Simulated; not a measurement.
InHBrCl3: geometry relaxation

InHBrCl3, computed with RHF/def2-SVP.

The input holds or restrains some coordinates. It belongs to a series of runs on one base structure; here: pulled along the bonds that form and break, towards end A. Figures and captions count atoms from 1; the log counts them from 0 in places.

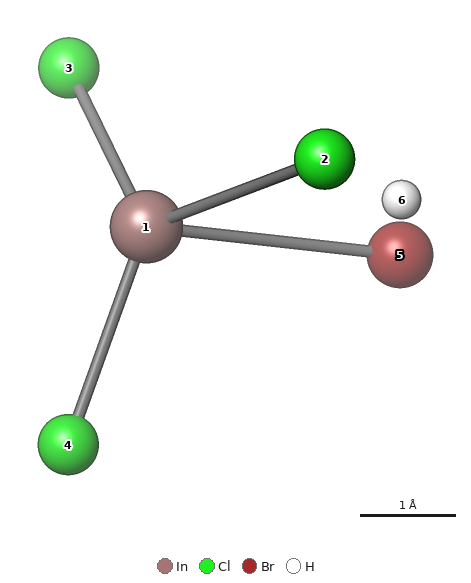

The structure as given in the input (ball-and-stick view, seen at a tilt; atoms are numbered from 1 in the order of the input). Sticks mark near contacts. Bond lengths as drawn: Br–In 2.92 Å and Cl–In 2.44 to 2.79 Å.

### The input
```yaml
crystal:
  periodic: [false, false, false]
  atoms:
    - { symbol: In, position_ang: [0.0, 0.0, 0.0] }
    - { symbol: Cl, position_ang: [0.0, 0.0, 2.79] }
    - { symbol: Cl, position_ang: [2.113, 0.0, -1.22] }
    - { symbol: Cl, position_ang: [-2.113, 0.0, -1.22] }
    - { symbol: Br, position_ang: [0.1221, -2.7683, 0.9207] }
    - { symbol: H, position_ang: [0.0684, -1.5515, 2.2852] }
basis:
  gaussian: { orbitals: def2-SVP }
hamiltonian:
  xc: hf
relax:
  f_tol: 0.15
  max_steps: 25
  restrain:
    - { distance: [0, 4], at: 3.82, k: 30.0 }
    - { distance: [5, 1], at: 2.57, k: 30.0 }
    - { distance: [0, 1], at: 2.44, k: 30.0 }
    - { distance: [5, 4], at: 1.55, k: 30.0 }
output:
  orbitals: {}
```

Command:
```bash
dft run input.yaml --threads 2 --pin off --max-ram 3072MiB --backend cpu --events-out ev --progress --plain --runs-dir out
```

### Log
```
The last accepted step is kept in [file] (removed where the run ends without a failure and the disk answers)
Engine: dft, aarch64-unknown-linux-gnu
Functional definition: HF
  exchange = exact_x
  correlation = 0
1253 factors; integrals over basis functions are off by at most 2.6e-4 eV
mean field evaluation 1: about -112655.0861 eV, gradient 2.4e1 eV
mean field evaluation 2: about -112655.1593 eV, gradient 2.4e1 eV
mean field evaluation 4: about -112657.1383 eV, gradient 1.5e0 eV
mean field evaluation 8: about -112657.1588 eV, gradient 1.1e-4 eV
mean field -112657.15882659 eV, -4140.0742251124 hartree, gradient 3.3e-5 eV, S^2 0.000000; 0 other end points of the search recorded, 0 dependent functions left out
the calculation of the forces begins
reference -112657.15882659 eV, -4140.0742251124 hartree; 54, 54 occupied and 63, 63 virtual orbitals, 1253 factors
relax step   1: F+E_penalty+E_count = -112657.15882659 eV  Δ(F+E_penalty+E_count) = +0.000e0 eV  max|allowed force component| = 1.731e0 eV/Å  E_restraint = 28.32666445 eV  max|allowed force component, restraints' pulls added| = 3.197e1 eV/Å  Δτ_max = 0.0000 Å  (36 SCF iters, accepted)
  distance In 0 - Br 4 = 2.9199 Å
  distance H 5 - Cl 1 = 1.6330 Å
  distance In 0 - Cl 1 = 2.7900 Å
  distance H 5 - Br 4 = 1.8290 Å
these checks for a lower state are left out or cut short: starts, cluster_reference, orbital_swaps, neighbouring_geometries, increment
1253 factors; integrals over basis functions are off by at most 3.4e-4 eV
mean field evaluation 16: about -112657.1768 eV, gradient 9.4e-4 eV
mean field -112657.17684552 eV, -4140.0748872958 hartree, gradient 1.9e-5 eV, S^2 0.000000; 0 other end points of the search recorded, 0 dependent functions left out
the calculation of the forces begins
reference -112657.17684552 eV, -4140.0748872958 hartree; 54, 54 occupied and 63, 63 virtual orbitals, 1253 factors
relax step   2: F+E_penalty+E_count = -112657.17684552 eV  Δ(F+E_penalty+E_count) = -1.802e-2 eV  max|allowed force component| = 2.265e0 eV/Å  E_restraint = 12.40743061 eV  max|allowed force component, restraints' pulls added| = 2.277e1 eV/Å  Δτ_max = 0.1917 Å  (42 SCF iters, accepted)
  distance In 0 - Br 4 = 3.2309 Å
  distance H 5 - Cl 1 = 1.9465 Å
  distance In 0 - Cl 1 = 2.7122 Å
  distance H 5 - Br 4 = 1.6816 Å
these checks for a lower state are left out or cut short: starts, cluster_reference, orbital_swaps, neighbouring_geometries, increment
1253 factors; integrals over basis functions are off by at most 5.9e-4 eV
mean field -112657.72770551 eV, -4140.0951310270 hartree, gradient 8.9e-5 eV, S^2 0.000000; 0 other end points of the search recorded, 0 dependent functions left out
the calculation of the forces begins
reference -112657.72770551 eV, -4140.0951310270 hartree; 54, 54 occupied and 63, 63 virtual orbitals, 1253 factors
relax step   3: F+E_penalty+E_count = -112657.72770551 eV  Δ(F+E_penalty+E_count) = -5.509e-1 eV  max|allowed force component| = 2.230e0 eV/Å  E_restraint = 3.77737072 eV  max|allowed force component, restraints' pulls added| = 1.064e1 eV/Å  Δτ_max = 0.1905 Å  (33 SCF iters, accepted)
  distance In 0 - Br 4 = 3.4598 Å
  distance H 5 - Cl 1 = 2.2627 Å
  distance In 0 - Cl 1 = 2.6058 Å
  distance H 5 - Br 4 = 1.5377 Å
these checks for a lower state are left out or cut short: starts, cluster_reference, orbital_swaps, neighbouring_geometries, increment
1253 factors; integrals over basis functions are off by at most 7.0e-4 eV
mean field evaluation 32: about -112658.2450 eV, gradient 1.3e-3 eV
mean field -112658.24503988 eV, -4140.1141427146 hartree, gradient 9.0e-5 eV, S^2 0.000000; 0 other end points of the search recorded, 0 dependent functions left out
the calculation of the forces begins
reference -112658.24503988 eV, -4140.1141427146 hartree; 54, 54 occupied and 63, 63 virtual orbitals, 1253 factors
relax step   4: F+E_penalty+E_count = -112658.24503988 eV  Δ(F+E_penalty+E_count) = -5.173e-1 eV  max|allowed force component| = 1.386e0 eV/Å  E_restraint = 0.26126743 eV  max|allowed force component, restraints' pulls added| = 3.195e0 eV/Å  Δτ_max = 0.1946 Å  (33 SCF iters, accepted)
  distance In 0 - Br 4 = 3.7165 Å
  distance H 5 - Cl 1 = 2.5270 Å
  distance In 0 - Cl 1 = 2.4539 Å
  distance H 5 - Br 4 = 1.4817 Å
these checks for a lower state are left out or cut short: starts, cluster_reference, orbital_swaps, neighbouring_geometries, increment
1254 factors; integrals over basis functions are off by at most 6.6e-4 eV
mean field -112658.49105850 eV, -4140.1231837318 hartree, gradient 7.8e-5 eV, S^2 0.000000; 0 other end points of the search recorded, 0 dependent functions left out
the calculation of the forces begins
reference -112658.49105850 eV, -4140.1231837318 hartree; 54, 54 occupied and 63, 63 virtual orbitals, 1254 factors
relax step   5: F+E_penalty+E_count = -112658.49105850 eV  Δ(F+E_penalty+E_count) = -2.460e-1 eV  max|allowed force component| = 1.463e0 eV/Å  E_restraint = 0.08497279 eV  max|allowed force component, restraints' pulls added| = 1.057e0 eV/Å  Δτ_max = 0.2000 Å  (32 SCF iters, accepted)
  distance In 0 - Br 4 = 3.7809 Å
  distance H 5 - Cl 1 = 2.5597 Å
  distance In 0 - Cl 1 = 2.4260 Å
  distance H 5 - Br 4 = 1.4881 Å
these checks for a lower state are left out or cut short: starts, cluster_reference, orbital_swaps, neighbouring_geometries, increment
1254 factors; integrals over basis functions are off by at most 6.6e-4 eV
mean field -112658.50748655 eV, -4140.1237874515 hartree, gradient 8.3e-5 eV, S^2 0.000000; 0 other end points of the search recorded, 0 dependent functions left out
the calculation of the forces begins
reference -112658.50748655 eV, -4140.1237874515 hartree; 54, 54 occupied and 63, 63 virtual orbitals, 1254 factors
relax step   6: F+E_penalty+E_count = -112658.50748655 eV  Δ(F+E_penalty+E_count) = -1.643e-2 eV  max|allowed force component| = 1.490e0 eV/Å  E_restraint = 0.06482148 eV  max|allowed force component, restraints' pulls added| = 6.973e-2 eV/Å  Δτ_max = 0.0744 Å  (33 SCF iters, accepted)
```

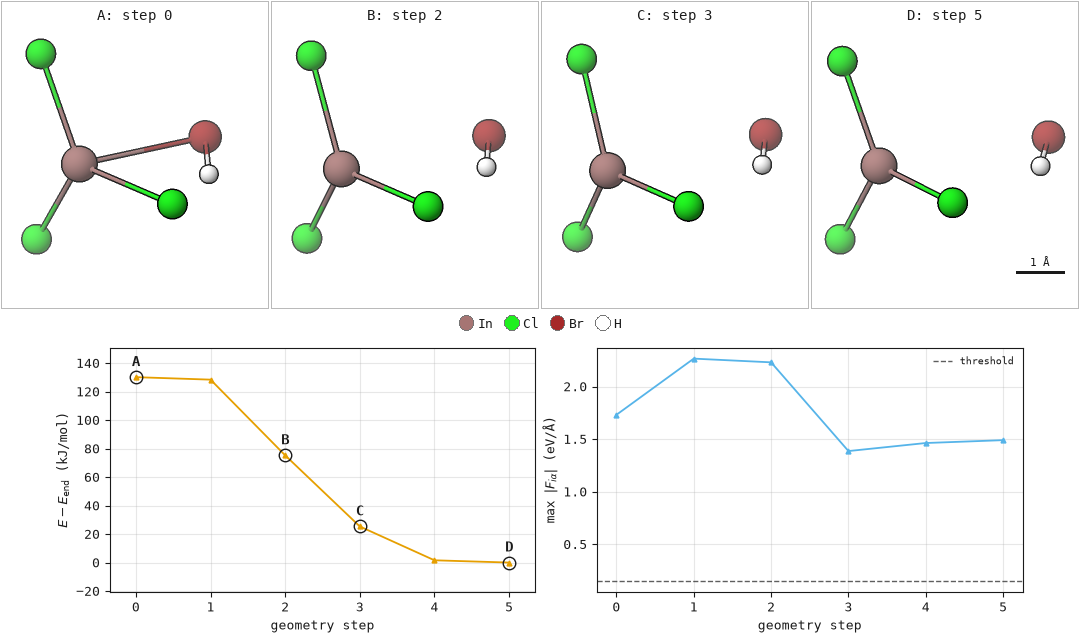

Frames of the restrained relaxation (ball-and-stick view, seen at a tilt) above the curves, on which the letters mark them (the first geometry is step 0 here and step 1 in the log).

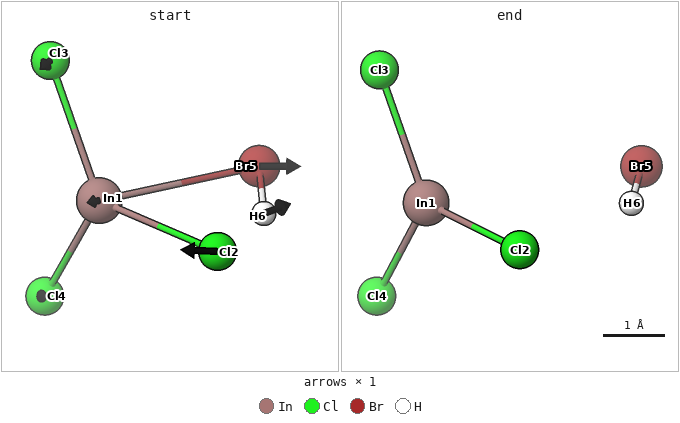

Before (left) and after (right) the restrained relaxation, at one scale (ball-and-stick view, seen at a tilt). The black arrows give the displacements, at true length. The atom that moves furthest after the best rigid fit is Br5 (0.70 Å). Largest moves by element: Br 0.70 Å, Cl 0.62 Å, H 0.60 Å, In 0.24 Å. Among the contacts that change: In1–Br5 2.920 → 3.816 Å, In1–Cl2 2.790 → 2.413 Å, Br5–H6 1.829 → 1.490 Å, In1–Cl3 2.440 → 2.320 Å. Bonds break: In1–Br5 (2.92 → 3.82 Å). Among the angles that change: Cl3–In1–Cl4 120.0° → 122.7°. The energy falls by 130.1 kJ/mol in 5 geometry steps. Largest force component: 1.7 eV/Å at the start, 1.5 eV/Å at the end. (Atoms are counted from 1 in the order of the input.)

```
  distance In 0 - Br 4 = 3.8161 Å
  distance H 5 - Cl 1 = 2.5724 Å
  distance In 0 - Cl 1 = 2.4131 Å
  distance H 5 - Br 4 = 1.4902 Å
1254 factors; integrals over basis functions are off by at most 6.6e-4 eV
mean field -112658.50748655 eV, -4140.1237874515 hartree, gradient 8.3e-5 eV, S^2 0.000000; 1 other end points of the search recorded, 0 dependent functions left out
the calculation of the forces begins
reference -112658.50748655 eV, -4140.1237874515 hartree; 54, 54 occupied and 63, 63 virtual orbitals, 1254 factors
Total energy: -112658.50748655 eV, -4140.1237874515 hartree
Atom 0 at    -0.003127     0.234639    -0.065258 Å, force     0.005322    -0.046430     0.857067 eV/Å
Atom 1 at    -0.000892     0.395669     2.342469 Å, force    -0.002910     0.033048    -0.853261 eV/Å
Atom 2 at     2.029841     0.298083    -1.182034 Å, force    -0.006967     0.003138     0.004111 eV/Å
Atom 3 at    -2.041790     0.239306    -1.173590 Å, force     0.007218    -0.000887     0.005504 eV/Å
Atom 4 at     0.114965    -3.312827     1.336349 Å, force    -0.034031     1.489998     1.076012 eV/Å
Atom 5 at     0.091503    -2.174670     2.297964 Å, force     0.031367    -1.478868    -1.089433 eV/Å
Dipole moment:    -0.001120     0.061331     0.054565 e Å
```

### Trajectory as extended XYZ (Å, eV, eV/Å), 6 frames, from step=1 to step=6
```
6
Properties=species:S:1:pos:R:3:forces:R:3 step=1 energy=-112657.15883
In    0.0000    0.0000    0.0000    0.0668  -1.7305  -0.4870
Cl    0.0000    0.0000    2.7900    0.0374  -0.7473  -1.5841
Cl    2.1130    0.0000   -1.2200   -1.2735   0.4259   0.9151
Cl   -2.1130    0.0000   -1.2200    1.2877   0.3669   0.9555
Br    0.1221   -2.7683    0.9207   -0.1071   1.3821   0.6380
H     0.0684   -1.5515    2.2852   -0.0113   0.3029  -0.4375
6
Properties=species:S:1:pos:R:3:forces:R:3 step=2 energy=-112657.17685
In   -0.0065    0.1604    0.0227    0.1247  -1.2642   0.2767
Cl   -0.0064    0.1459    2.7349   -0.0048   0.2279  -2.1456
Cl    2.0991    0.0057   -1.2099   -1.3637   0.4097   0.9422
Cl   -2.0997    0.0051   -1.2099    1.2798   0.3685   0.9165
Br    0.1279   -2.9118    1.0139   -0.1262   2.2651   1.8528
H     0.0761   -1.7251    2.2042    0.0902  -2.0070  -1.8426
6
Properties=species:S:1:pos:R:3:forces:R:3 step=3 energy=-112657.72771
In   -0.0106    0.2868    0.0569    0.1397  -1.1164   0.3269
Cl   -0.0128    0.2942    2.6627   -0.0080   0.3704  -2.2298
Cl    2.0804    0.0109   -1.1972   -1.3943   0.4565   0.9567
Cl   -2.0828    0.0099   -1.1980    1.2717   0.4197   0.9018
Br    0.1322   -3.0144    1.0827   -0.0956   1.8034   1.5364
H     0.0841   -1.9072    2.1487    0.0866  -1.9336  -1.4920
6
Properties=species:S:1:pos:R:3:forces:R:3 step=4 energy=-112658.24504
In   -0.0116    0.4052    0.0662    0.1020  -1.0525   0.0958
Cl   -0.0178    0.4265    2.5200    0.0000   0.2885  -1.3863
Cl    2.0232    0.0364   -1.1572   -0.8832   0.4428   0.6369
Cl   -2.0320    0.0338   -1.1612    0.7859   0.4122   0.5888
Br    0.1374   -3.1506    1.1371   -0.0647   1.2679   1.0853
H     0.0913   -2.0711    2.1510    0.0600  -1.3589  -1.0206
6
Properties=species:S:1:pos:R:3:forces:R:3 step=5 energy=-112658.49106
In   -0.0067    0.2612   -0.0297   -0.0072  -0.1623   1.0135
Cl   -0.0110    0.4122    2.3916    0.0012   0.0549  -1.0152
Cl    2.0062    0.2283   -1.1714    0.1051   0.0573  -0.0099
Cl   -2.0205    0.1993   -1.1707   -0.0949   0.0479  -0.0029
Br    0.1255   -3.2798    1.2893   -0.0420   1.4627   1.0493
H     0.0970   -2.1410    2.2469    0.0377  -1.4605  -1.0347
6
Properties=species:S:1:pos:R:3:forces:R:3 step=6 energy=-112658.50749
In   -0.0031    0.2346   -0.0653    0.0053  -0.0464   0.8571
Cl   -0.0009    0.3957    2.3425   -0.0029   0.0330  -0.8533
Cl    2.0298    0.2981   -1.1820   -0.0070   0.0031   0.0041
Cl   -2.0418    0.2393   -1.1736    0.0072  -0.0009   0.0055
Br    0.1150   -3.3128    1.3363   -0.0340   1.4900   1.0760
H     0.0915   -2.1747    2.2980    0.0314  -1.4789  -1.0894
```

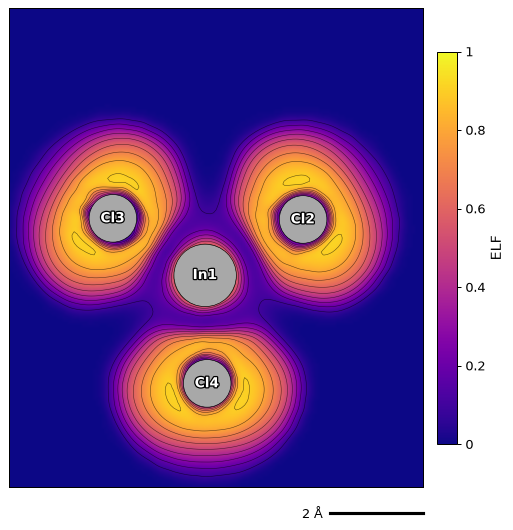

ELF on the plane of atoms Cl2, In1 and Cl3. Grey discs, where drawn, cover atomic cores. Atoms in the plane: In and Cl. In–Cl (2.32 Å): the ELF peaks at about 0.85 in the valence shell of Cl, 0.8 Å from its nucleus, and drops to about 0.15 between the two atoms. In–Cl (2.41 Å): the ELF peaks at about 0.85 in the valence shell of Cl, 0.8 Å from its nucleus, and drops to about 0.10 between the two atoms.

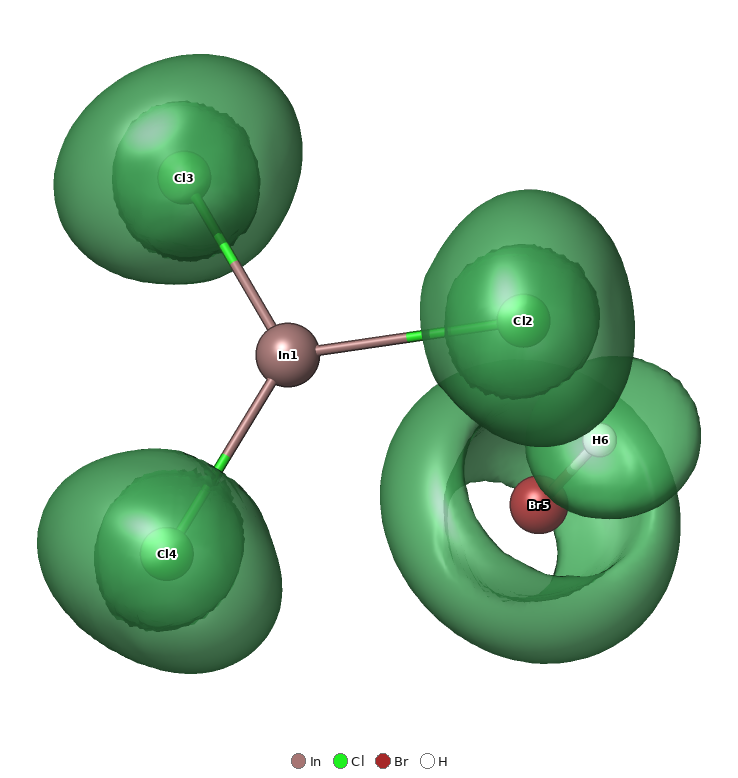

Isosurface of the electron localisation function at 0.8 (green), seen at a tilt. Core shells and regions of very low density are left out. In–Cl (2.32 Å): the ELF peaks at about 0.85 in the valence shell of Cl, 0.8 Å from its nucleus, and drops to about 0.15 between the two atoms.

### Results in brief

| quantity | value |
| --- | --- |
| outcome | converged under the restraints of the input |
| total energy | −112658.5075 eV |
| mean-field energy | −112658.5075 eV |
| largest force (length of the vector) at the end, held atoms and coordinates included | 1.838 eV/Å |
| hardware | 2 threads of Arm Neoverse V1, 24 GiB of memory available, shared host |
| wall time | 19 s (CPU time 37 s) |
| peak memory | 0.33 GiB |
